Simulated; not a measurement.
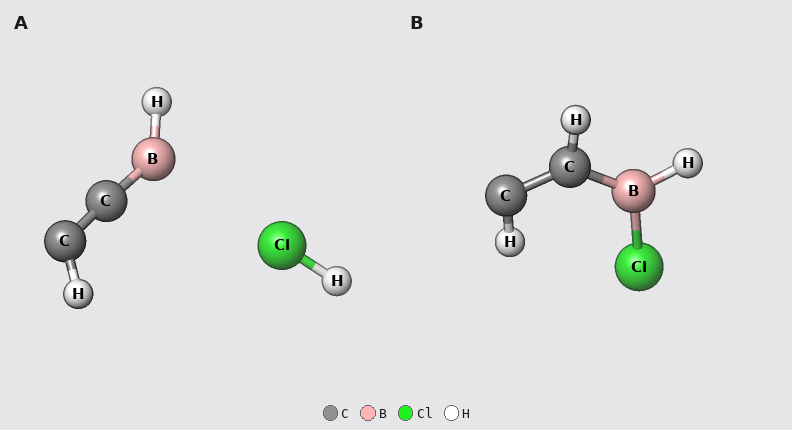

2 stationary structures of one formula. State: charge −1, singlet. Geometries: PBE0-D4/def2-TZVPD. Electronic energies: ωB97M-V/def2-TZVPPD, without zero-point energy. No frequency run is at hand to confirm each as a minimum. Each is one conformer, not always the lowest.

### Rank them by energy, lowest first.

B is lowest (Cs); A lies 70.7 kcal/mol above it (Cs).

Time and hardware: two timed runs behind this (wB97M-V/def2-TZVPPD; inputs of 7 atoms) took 11 s of wall time each, on 2 threads of Arm Neoverse V2. The hosts were shared, and the program was a development build.
